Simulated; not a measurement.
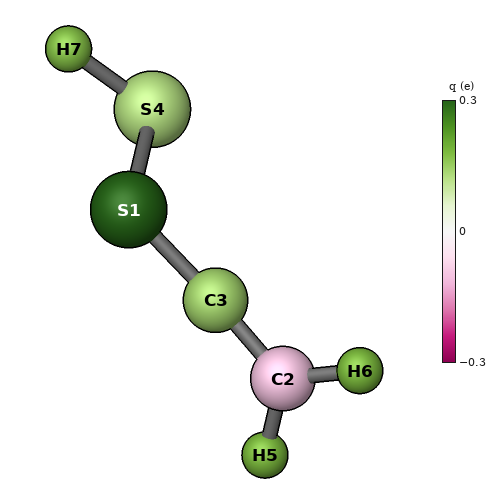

Atoms are coloured by their Mulliken charges. State: charge +1, singlet. The computed structure is the end point of a PBE-D4/def2-SVP optimisation. No frequency run is at hand to confirm it as a minimum. Level of theory: RKS PBE-D4/def2-SVP.

### Which atom carries the highest charge (most positive or least negative)?

S1 (0.30 e).

### And the lowest?

C2 (−0.10 e).

List the Mulliken charges.

```json
{"atom": "S1", "value (e)": "0.30"}
{"atom": "C2", "value (e)": "−0.10"}
{"atom": "C3", "value (e)": "0.14"}
{"atom": "S4", "value (e)": "0.12"}
{"atom": "H5", "value (e)": "0.18"}
{"atom": "H6", "value (e)": "0.18"}
{"atom": "H7", "value (e)": "0.17"}
```

Mulliken values depend strongly on the basis set and can even reverse the polarity of a bond.

The run behind this (7 atoms in its input) took 38 s on 2 threads of Arm Neoverse V2. Launch command: `dft run in.yaml --threads 2 --pin off --events-out ev --progress --plain --max-ram 4352MiB`. The host was shared with other jobs. The program was a development build.
